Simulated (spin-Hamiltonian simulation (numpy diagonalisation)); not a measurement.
# Two EPR spectra of a spin-3/2 vacancy

Both are simulated powder spectra of a vacancy with spin 3/2 at 9.5 GHz, from spin Hamiltonians that differ in one respect. Spectrum 1 has spin S = 3/2; g = 2.0031; D = 5.70 MHz; E = 1.16 MHz; A⊥(¹³C) = 27.1 MHz and A∥(¹³C) = 109 MHz for the 1.1 % of C atoms that are ¹³C; two neighbouring Ga atoms with an isotropic coupling of 25.8 MHz and a dipolar one of 0.0520 MHz to ⁶⁹Ga.

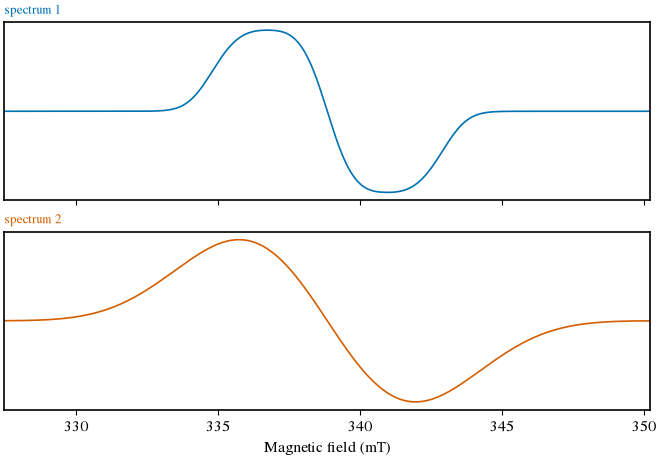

**What was changed for spectrum 2?**

The neighbouring atoms with a nuclear spin changed: two Ga (25.8 MHz to ⁶⁹Ga) in the first, six Ga (25.8 MHz to ⁶⁹Ga) in the second.
